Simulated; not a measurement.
**CH$_{2}$BSSi (charge +1): density, localisation and related maps**

```yaml
atoms:
  - { symbol: C, position_ang: [1.1572, -0.2770, -0.2633] }
  - { symbol: B, position_ang: [-0.1341, 0.1224, 0.1928] }
  - { symbol: S, position_ang: [-1.6365, 0.7600, 0.7520] }
  - { symbol: Si, position_ang: [2.6439, 0.1930, 0.5711] }
  - { symbol: H, position_ang: [-1.9576, -0.3201, 1.5080] }
  - { symbol: H, position_ang: [1.2270, -0.8757, -1.1816] }
```

Geometry: B3LYP/6-31G*.

Method: isolated molecule in a Gaussian basis; Kohn-Sham density functional theory, functional PBE0.

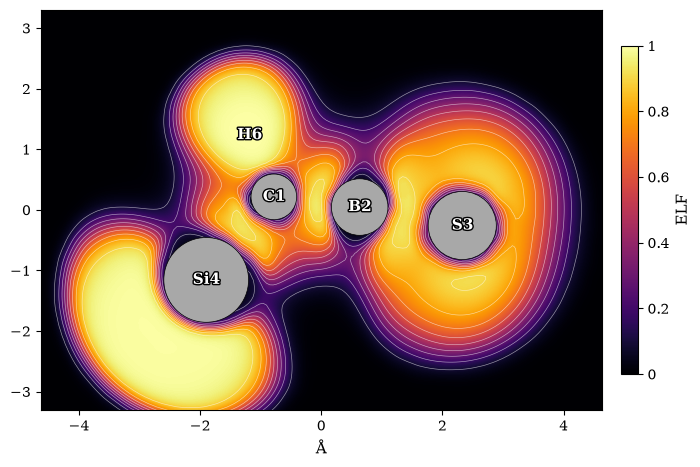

Figure 1. ELF on the plane of atoms B2, C1 and H6. Grey discs cover the atomic cores.

Q: Describe what can be read from this map.

A:
- The plane passes through C, B, S, Si and H nuclei.
- C–B (1.43 Å): the ELF peaks at about 0.95 between the atoms: localised, covalent bonding.
- B–S (1.73 Å): the ELF peaks at about 0.90 between the atoms (localised, covalent bonding).
- C–Si (1.77 Å): the ELF peaks at about 0.90 between the atoms; localised, covalent bonding.
- C–H (1.10 Å): the ELF climbs to about 1 towards the hydrogen, as it does in any bond to H (a covalent bond by its length).
- The ELF also peaks beside Si4 and S3, away from the bonds: lone-pair regions.

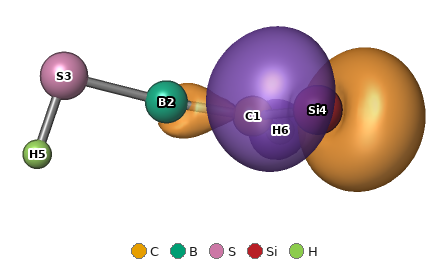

Figure 2. The LUMO at ±0.15 Å⁻³ᐟ² (orange and purple are the two phases), seen from one side.

Q: What is the character of this orbital?

A: By Hirshfeld shares it lies mainly on Si4 (about 80 %) and C1 (about 10 %). Its energy is −8.21 eV.

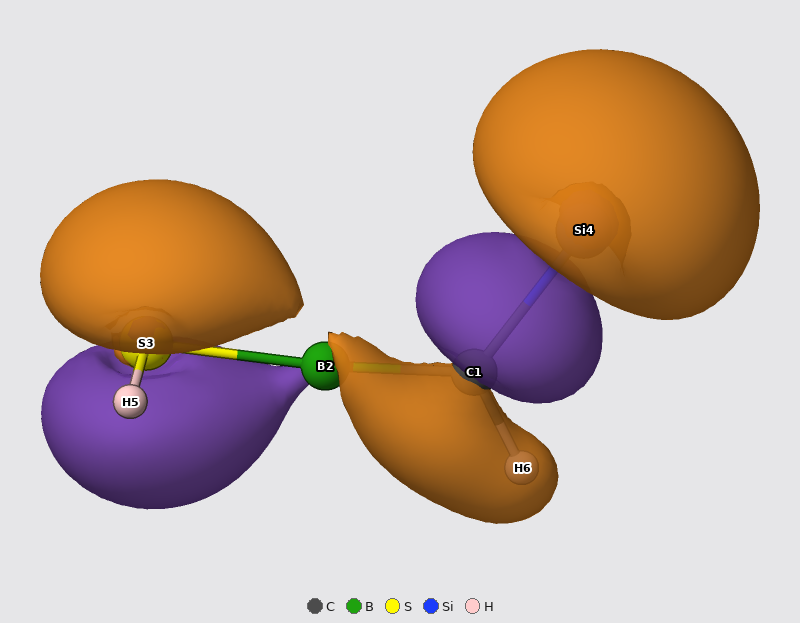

Figure 3. The HOMO−1 at ±0.1 Å⁻³ᐟ² (orange and purple are the two phases), seen at a tilt.

Q: Describe this orbital and give its energy.

A: It lies mainly on Si4 (about 45 %), S3 (about 30 %) and C1 (about 15 %). Its energy is −13.31 eV.

The run behind this (6 atoms in its input) took 6.6 s of wall time on one thread of Arm Neoverse V2. Launch command: `dft run input.yaml --threads 1 --pin off --max-ram 2610MiB --events-out events.jsonl --progress --plain --runs-dir runs`. The host was shared, so the time is rough. The program was a development build.
